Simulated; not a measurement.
# Conductance against length: (GeH2)2 chain with amine ends, between Au (111) faces with adatoms, and longer members

Wanted: G and thermopower along the series, and a fit against length.

Method: DFT PBE, plane waves, PAW; relaxation of a junction, electrodes held but for their tips, in the first sound run; inputs show where later runs differ.

## Step 1: Set-up

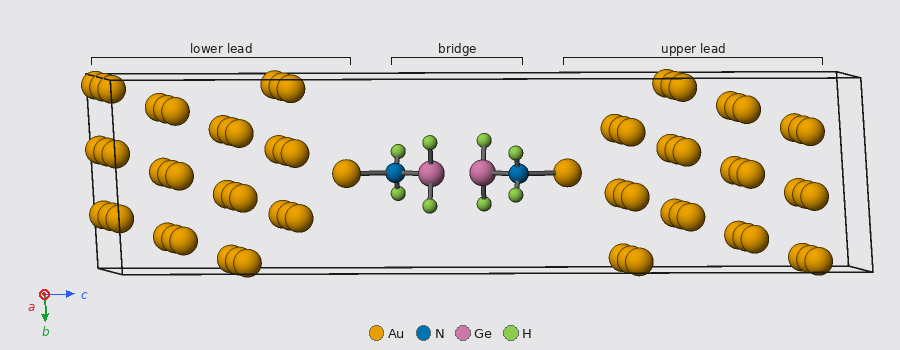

The cell as given, from the side, with the c axis across the page (gold orange, nitrogen blue, germanium pink, hydrogen green).

The cell holds 86 atoms: 74 Au, 2 N, 2 Ge and 8 H. Its edges and angles: a = 8.825 Å, b = 8.825 Å, c = 30.157 Å, α = 90.0°, β = 90.0°, γ = 60.0°. Electrodes: Au (111) 3x3 face with an adatom; the apex atoms were set 8.877 Å apart; the free molecule is [NH2][GeH2][GeH2][NH2]. Regions: lower lead, 37 atoms (37 Au); bridge, 12 atoms (2 N, 2 Ge and 8 H); upper lead, 37 atoms (37 Au). The structure is stacked along c, and the current runs across the ab planes.

## Step 2: Relaxation of the scattering region, 86 atoms, molecule oligogermane 2, amine ends, units 2

The bridge and the electrodes' tips relax, while 72 atoms stay at the lead's spacing, so that the ends still repeat as a lead.

Input file input.yaml:

```yaml
crystal:
  lattice:
    - [8.8246926292, 0.0, 0.0]
    - [4.4123463146, 7.6424079975, 0.0]
    - [0.0, 0.0, 30.1569277537]
  atoms:
    - { symbol: Au, position: [0.722222222, 0.722222222, 0.0] }
    - { symbol: Au, position: [0.722222222, 0.055555556, 0.0] }
    - { symbol: Au, position: [0.722222222, 0.388888889, 0.0] }
    - { symbol: Au, position: [0.055555556, 0.722222222, 0.0] }
    - { symbol: Au, position: [0.055555556, 0.055555556, 0.0] }
    - { symbol: Au, position: [0.055555556, 0.388888889, 0.0] }
    - { symbol: Au, position: [0.388888889, 0.722222222, 0.0] }
    - { symbol: Au, position: [0.388888889, 0.055555556, 0.0] }
    - { symbol: Au, position: [0.388888889, 0.388888889, 0.0] }
    - { symbol: Au, position: [0.833333333, 0.833333333, 0.079642633] }
    - { symbol: Au, position: [0.833333333, 0.166666667, 0.079642633] }
    - { symbol: Au, position: [0.833333333, 0.5, 0.079642633] }
    - { symbol: Au, position: [0.166666667, 0.833333333, 0.079642633] }
    - { symbol: Au, position: [0.166666667, 0.166666667, 0.079642633] }
    - { symbol: Au, position: [0.166666667, 0.5, 0.079642633] }
    - { symbol: Au, position: [0.5, 0.833333333, 0.079642633] }
    - { symbol: Au, position: [0.5, 0.166666667, 0.079642633] }
    - { symbol: Au, position: [0.5, 0.5, 0.079642633] }
    - { symbol: Au, position: [0.944444444, 0.944444444, 0.159285265] }
    - { symbol: Au, position: [0.944444444, 0.277777778, 0.159285265] }
    - { symbol: Au, position: [0.944444444, 0.611111111, 0.159285265] }
    - { symbol: Au, position: [0.277777778, 0.944444444, 0.159285265] }
    - { symbol: Au, position: [0.277777778, 0.277777778, 0.159285265] }
    - { symbol: Au, position: [0.277777778, 0.611111111, 0.159285265] }
    - { symbol: Au, position: [0.611111111, 0.944444444, 0.159285265] }
    - { symbol: Au, position: [0.611111111, 0.277777778, 0.159285265] }
    - { symbol: Au, position: [0.611111111, 0.611111111, 0.159285265] }
    - { symbol: Au, position: [0.055555556, 0.055555556, 0.238927898] }
    - { symbol: Au, position: [0.055555556, 0.388888889, 0.238927898] }
    - { symbol: Au, position: [0.055555556, 0.722222222, 0.238927898] }
    - { symbol: Au, position: [0.388888889, 0.055555556, 0.238927898] }
    - { symbol: Au, position: [0.388888889, 0.388888889, 0.238927898] }
    - { symbol: Au, position: [0.388888889, 0.722222222, 0.238927898] }
    - { symbol: Au, position: [0.722222222, 0.055555556, 0.238927898] }
    - { symbol: Au, position: [0.722222222, 0.388888889, 0.238927898] }
    - { symbol: Au, position: [0.722222222, 0.722222222, 0.238927898] }
    - { symbol: Au, position: [0.5, 0.5, 0.312995546] }
    - { symbol: "N", position: [0.405679249, 0.500002163, 0.38105807] }
    - { symbol: Ge, position: [0.55700656, 0.500001823, 0.424181673] }
    - { symbol: Ge, position: [0.442992264, 0.500001804, 0.496175675] }
    - { symbol: "N", position: [0.594318911, 0.500002364, 0.539299347] }
    - { symbol: H, position: [0.392986387, 0.390341403, 0.387110964] }
    - { symbol: H, position: [0.283326276, 0.609664285, 0.387110684] }
    - { symbol: H, position: [0.573723057, 0.665732323, 0.418873772] }
    - { symbol: H, position: [0.7394533, 0.334270954, 0.418873746] }
    - { symbol: H, position: [0.426276727, 0.334270743, 0.501483548] }
    - { symbol: H, position: [0.260544476, 0.665731588, 0.501483516] }
    - { symbol: H, position: [0.716672669, 0.390341765, 0.533246437] }
    - { symbol: H, position: [0.607009701, 0.609664491, 0.533246764] }
    - { symbol: Au, position: [0.5, 0.5, 0.607361821] }
    - { symbol: Au, position: [0.277777778, 0.277777778, 0.681429469] }
    - { symbol: Au, position: [0.277777778, 0.611111111, 0.681429469] }
    - { symbol: Au, position: [0.277777778, 0.944444444, 0.681429469] }
    - { symbol: Au, position: [0.611111111, 0.277777778, 0.681429469] }
    - { symbol: Au, position: [0.611111111, 0.611111111, 0.681429469] }
    - { symbol: Au, position: [0.611111111, 0.944444444, 0.681429469] }
    - { symbol: Au, position: [0.944444444, 0.277777778, 0.681429469] }
    - { symbol: Au, position: [0.944444444, 0.611111111, 0.681429469] }
    - { symbol: Au, position: [0.944444444, 0.944444444, 0.681429469] }
    - { symbol: Au, position: [0.388888889, 0.388888889, 0.761072102] }
    - { symbol: Au, position: [0.388888889, 0.722222222, 0.761072102] }
    - { symbol: Au, position: [0.388888889, 0.055555556, 0.761072102] }
    - { symbol: Au, position: [0.722222222, 0.388888889, 0.761072102] }
    - { symbol: Au, position: [0.722222222, 0.722222222, 0.761072102] }
    - { symbol: Au, position: [0.722222222, 0.055555556, 0.761072102] }
    - { symbol: Au, position: [0.055555556, 0.388888889, 0.761072102] }
    - { symbol: Au, position: [0.055555556, 0.722222222, 0.761072102] }
    - { symbol: Au, position: [0.055555556, 0.055555556, 0.761072102] }
    - { symbol: Au, position: [0.5, 0.5, 0.840714735] }
    - { symbol: Au, position: [0.5, 0.833333333, 0.840714735] }
    - { symbol: Au, position: [0.5, 0.166666667, 0.840714735] }
    - { symbol: Au, position: [0.833333333, 0.5, 0.840714735] }
    - { symbol: Au, position: [0.833333333, 0.833333333, 0.840714735] }
    - { symbol: Au, position: [0.833333333, 0.166666667, 0.840714735] }
    - { symbol: Au, position: [0.166666667, 0.5, 0.840714735] }
    - { symbol: Au, position: [0.166666667, 0.833333333, 0.840714735] }
    - { symbol: Au, position: [0.166666667, 0.166666667, 0.840714735] }
    - { symbol: Au, position: [0.611111111, 0.611111111, 0.920357367] }
    - { symbol: Au, position: [0.611111111, 0.944444444, 0.920357367] }
    - { symbol: Au, position: [0.611111111, 0.277777778, 0.920357367] }
    - { symbol: Au, position: [0.944444444, 0.611111111, 0.920357367] }
    - { symbol: Au, position: [0.944444444, 0.944444444, 0.920357367] }
    - { symbol: Au, position: [0.944444444, 0.277777778, 0.920357367] }
    - { symbol: Au, position: [0.277777778, 0.611111111, 0.920357367] }
    - { symbol: Au, position: [0.277777778, 0.944444444, 0.920357367] }
    - { symbol: Au, position: [0.277777778, 0.277777778, 0.920357367] }
kpoints:
  mp_grid: { grid: [2, 2, 1] }
scf:
  occupations: { method: fermi_dirac, width: 0.1 }
hamiltonian:
  xc: pbe
relax:
  constraints:
    - { sites: [0, 1, 2, 3, 4, 5, 6, 7, 8, 9, 10, 11, 12, 13, 14, 15, 16, 17, 18, 19, 20, 21, 22, 23, 24, 25, 26, 27, 28, 29, 30, 31, 32, 33, 34, 35, 50, 51, 52, 53, 54, 55, 56, 57, 58, 59, 60, 61, 62, 63, 64, 65, 66, 67, 68, 69, 70, 71, 72, 73, 74, 75, 76, 77, 78, 79, 80, 81, 82, 83, 84, 85] }
  f_tol: 0.05
  max_steps: 35
```

The run is started by

```
> dft run input.yaml --threads 16 --pin off --max-ram 61440MiB --backend cuda --events-out ev --progress --plain --runs-dir out --max-vram 78GiB
```

Numbers of over 12 decimals in the logs are rounded to 6 here.

The program printed:

```text
Warning: the atoms were moved onto the symmetric positions of the space group found under crystal.symmetry.tolerance 1.0e-5 (fractional; no operation is sought that the atoms, as they stand in a round, miss by more than twice it, and no atom is moved by as much as it), and the run uses the moved positions. Before a round's move an operation carried an atom to 4.56e-5 Å from where it should land, the largest such dist [...]
[...]
SCF 1 converged in 7 iterations: F = -982527.043158 eV  dr2 = 2.03e-5
[...]
relax step   1: F+E_penalty+E_count = -982527.04315783 eV  Δ(F+E_penalty+E_count) = +0.000e0 eV  max|allowed force component| = 1.233e0 eV/Å  Δτ_max = 0.0000 Å  (7 SCF iters, dr2 threshold 6.25e-5 eV, accepted)
[...]
SCF 2 converged in 6 iterations: F = -982527.260086 eV  dr2 = 3.22e-6
relax step   2: F+E_penalty+E_count = -982527.26008555 eV  Δ(F+E_penalty+E_count) = -2.169e-1 eV  max|allowed force component| = 7.289e-1 eV/Å  Δτ_max = 0.1946 Å  (6 SCF iters, dr2 threshold 9.50e-5 eV, accepted)
[...]
SCF 3 converged in 5 iterations: F = -982527.316895 eV  dr2 = 2.27e-6
relax step   3: F+E_penalty+E_count = -982527.31689455 eV  Δ(F+E_penalty+E_count) = -5.681e-2 eV  max|allowed force component| = 2.721e-1 eV/Å  Δτ_max = 0.0495 Å  (5 SCF iters, dr2 threshold 3.32e-5 eV, accepted)
[...]
relax step   4: F+E_penalty+E_count = -982527.32587516 eV  Δ(F+E_penalty+E_count) = -8.981e-3 eV  max|allowed force component| = 4.123e-2 eV/Å  Δτ_max = 0.0393 Å  (5 SCF iters, dr2 threshold 1.03e-5 eV, accepted)
[...]
SCF 5 converged in 3 iterations: F = -982527.325876 eV  dr2 = 1.96e-8
relax step   5: F+E_penalty+E_count = -982527.32587559 eV  Δ(F+E_penalty+E_count) = -4.307e-7 eV  max|allowed force component| = 4.101e-2 eV/Å  Δτ_max = 0.0000 Å  (3 SCF iters, accepted)
SCF converged after 3 iterations
[...]
- { symbol: Au, position: [0.055556, 0.055556, 0.238928] }
    - { symbol: Au, position: [0.055556, 0.388889, 0.238928] }
    - { symbol: Au, position: [0.055556, 0.722222, 0.238928] }
    - { symbol: Au, position: [0.388889, 0.055556, 0.238928] }
    - { symbol: Au, position: [0.388889, 0.388889, 0.238928] }
    - { symbol: Au, position: [0.388889, 0.722222, 0.238928] }
    - { symbol: Au, position: [0.722222, 0.055556, 0.238928] }
    - { symbol: Au, position: [0.722222, 0.388889, 0.238928] }
    - { symbol: Au, position: [0.722222, 0.722222, 0.238928] }
    - { symbol: Au, position: [0.509244, 0.495396, 0.310181] }
    - { symbol: N, position: [0.408338, 0.500971, 0.377787] }
    - { symbol: Ge, position: [0.558473, 0.500244, 0.423497] }
    - { symbol: Ge, position: [0.441527, 0.499756, 0.496860] }
    - { symbol: N, position: [0.591662, 0.499029, 0.542570] }
    - { symbol: H, position: [0.390916, 0.394932, 0.379659] }
    - { symbol: H, position: [0.286336, 0.609470, 0.379138] }
    - { symbol: H, position: [0.569791, 0.666211, 0.415373] }
    - { symbol: H, position: [0.735665, 0.334234, 0.415278] }
    - { symbol: H, position: [0.430209, 0.333789, 0.504985] }
    - { symbol: H, position: [0.264335, 0.665766, 0.505080] }
    - { symbol: H, position: [0.713664, 0.390530, 0.541219] }
    - { symbol: H, position: [0.609084, 0.605068, 0.540698] }
    - { symbol: Au, position: [0.490756, 0.504604, 0.610176] }
    - { symbol: Au, position: [0.277778, 0.277778, 0.681429] }
    - { symbol: Au, position: [0.277777778, 0.611111, 0.681429] }
    - { symbol: Au, position: [0.277778, 0.944444, 0.681429] }
    - { symbol: Au, position: [0.611111, 0.277778, 0.681429] }
    - { symbol: Au, position: [0.611111111, 0.611111, 0.681429] }
    - { symbol: Au, position: [0.611111, 0.944444, 0.681429] }
    - { symbol: Au, position: [0.944444, 0.277778, 0.681429] }
    - { symbol: Au, position: [0.944444, 0.611111, 0.681429] }
    - { symbol: Au, position: [0.944444, 0.944444, 0.681429] }
    - { symbol: Au, position: [0.388889, 0.388889, 0.761072] }
    - { symbol: Au, position: [0.388889, 0.722222, 0.761072] }
    - { symbol: Au, position: [0.388889, 0.055556, 0.761072] }
    - { symbol: Au, position: [0.722222, 0.388889, 0.761072] }
    - { symbol: Au, position: [0.722222, 0.722222, 0.761072] }
    - { symbol: Au, position: [0.722222, 0.055556, 0.761072] }
    - { symbol: Au, position: [0.055556, 0.388889, 0.761072] }
    - { symbol: Au, position: [0.055556, 0.722222, 0.761072] }
    - { symbol: Au, position: [0.055556, 0.055556, 0.761072] }
    - { symbol: Au, position: [0.500000, 0.5, 0.840715] }
    - { symbol: Au, position: [0.5, 0.833333, 0.840715] }
    - { symbol: Au, position: [0.5, 0.166667, 0.840715] }
    - { symbol: Au, position: [0.833333, 0.5, 0.840715] }
    - { symbol: Au, position: [0.833333, 0.833333, 0.840715] }
    - { symbol: Au, position: [0.833333, 0.166667, 0.840715] }
    - { symbol: Au, position: [0.166667, 0.5, 0.840715] }
    - { symbol: Au, position: [0.166666667, 0.833333, 0.840715] }
    - { symbol: Au, position: [0.166667, 0.166667, 0.840715] }
    - { symbol: Au, position: [0.611111111, 0.611111, 0.920357] }
    - { symbol: Au, position: [0.611111, 0.944444, 0.920357] }
    - { symbol: Au, position: [0.611111, 0.277778, 0.920357] }
    - { symbol: Au, position: [0.944444, 0.611111, 0.920357] }
    - { symbol: Au, position: [0.944444, 0.944444, 0.920357] }
    - { symbol: Au, position: [0.944444, 0.277778, 0.920357] }
    - { symbol: Au, position: [0.277777778, 0.611111, 0.920357] }
    - { symbol: Au, position: [0.277778, 0.944444, 0.920357] }
    - { symbol: Au, position: [0.277778, 0.277778, 0.920357] }
```

The job ended after 8.2 s (1 × NVIDIA GB200 with 16 threads of Arm Neoverse V2, shared host; peak memory 1.9 GiB; 26 s of CPU time).

The steps of the relaxation:

| step | energy less that of the first step (eV) | largest force component (eV/Å) |
| --- | --- | --- |
| 1 | 0.0000 | 1.2326 |
| 2 | -0.2169 | 0.7289 |
| 3 | -0.2737 | 0.2721 |
| 4 | -0.2827 | 0.0412 |
| 5 | -0.2827 | 0.0410 |

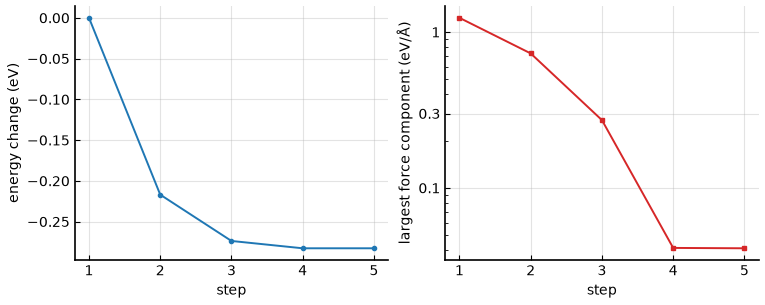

Energy and largest force along the relaxation.

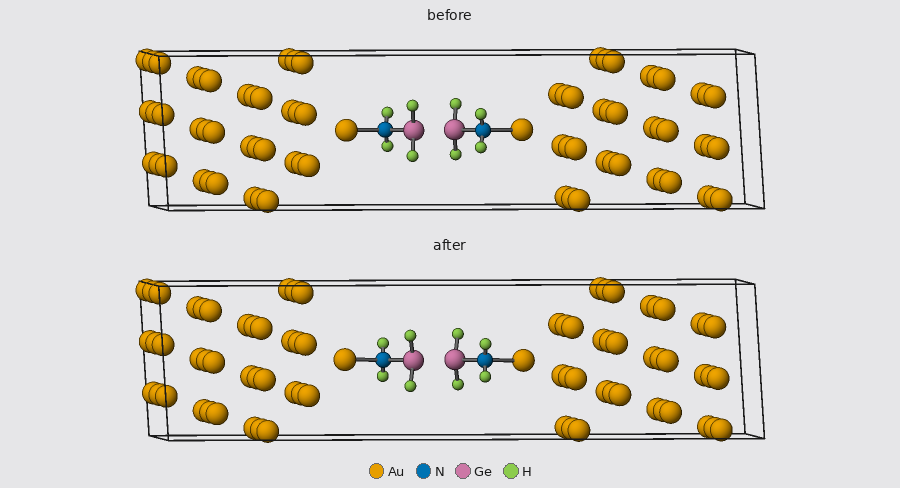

The structure before and after the relaxation, drawn at the same scale.

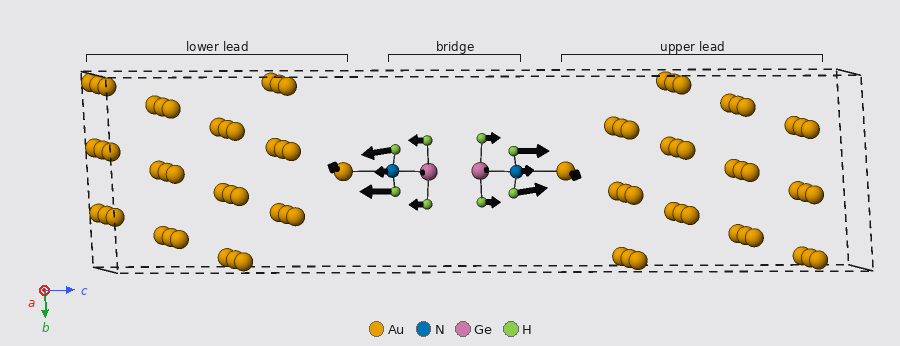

Displacements in the relaxation, exaggerated; the longest in the cell stands for 0.24 Å.

The atoms that moved most (Å):

| atom | dx | dy | dz | length |
| --- | --- | --- | --- | --- |
| H48 | -0.026 | 0.001 | 0.240 | 0.242 |
| H43 | 0.026 | -0.001 | -0.240 | 0.242 |
| H42 | 0.002 | 0.035 | -0.225 | 0.227 |
| H49 | -0.002 | -0.035 | 0.225 | 0.227 |
| H47 | 0.034 | 0.000 | 0.108 | 0.114 |
| H45 | -0.034 | 0.000 | -0.108 | 0.114 |
| H44 | -0.033 | 0.004 | -0.106 | 0.111 |
| H46 | 0.033 | -0.004 | 0.106 | 0.111 |

This step gave:

```yaml
energy_at_zero_smearing: -982526.7197 eV
```

The largest force component on a free atom ends at 0.041 eV/Å, under the limit of 0.05. The apex atoms end 9.05 Å apart, and their nearest bridge atoms lie at 2.22 Å (Au–N) and 2.22 Å (Au–N).

(Part 1 of 5 ends here.)

[Logs are printed without paths, hosts, clocks, repeated set-up lines and the standing remarks that a program may print on its own settings, such as how far it seeks lower states.]

[Hosts, paths, dates, database ids (printed as entryN), source tags and the programs' standing remarks are cut or masked in the printed files.]
